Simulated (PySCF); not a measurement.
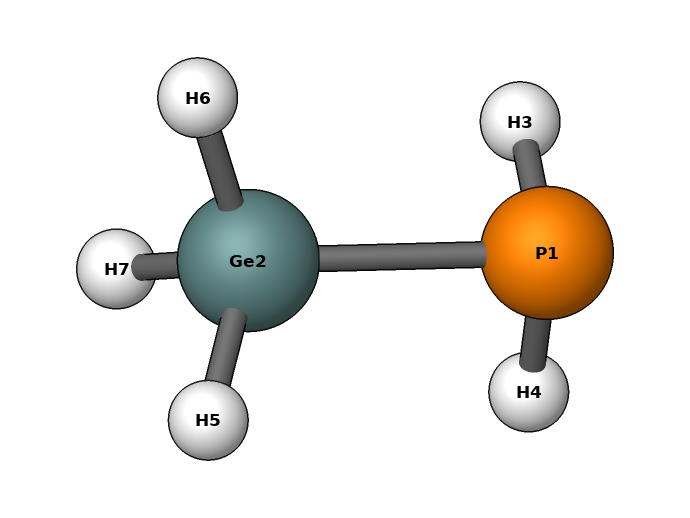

The questions are on isotropic NMR shieldings of the H atoms. Computed geometry: GFN2-xTB optimisation. No frequency run is at hand to confirm it as a minimum. Level of theory: GIAO PBE0/pcSseg-1 NMR shielding, non-relativistic, gas phase (PySCF 2.14.0).

Give the isotropic NMR shieldings of the H atoms atom by atom.

| atom | σ (ppm) |
| --- | --- |
| H3 | 30.50 |
| H4 | 30.50 |
| H5 | 28.17 |
| H6 | 28.17 |
| H7 | 27.73 |

The geometry is semi-empirical. Around Ge, P such bond lengths and angles can be off by a tenth of an ångström or more and by several degrees, and values that hang on the shape move with them.

The PBE0/pcSseg-1 NMR shielding run behind this (7 atoms in its input) took 4.5 s (wall time) on one thread of Intel Xeon Platinum 8488C, with a peak memory of 0.48 GiB. The host was shared with other jobs.
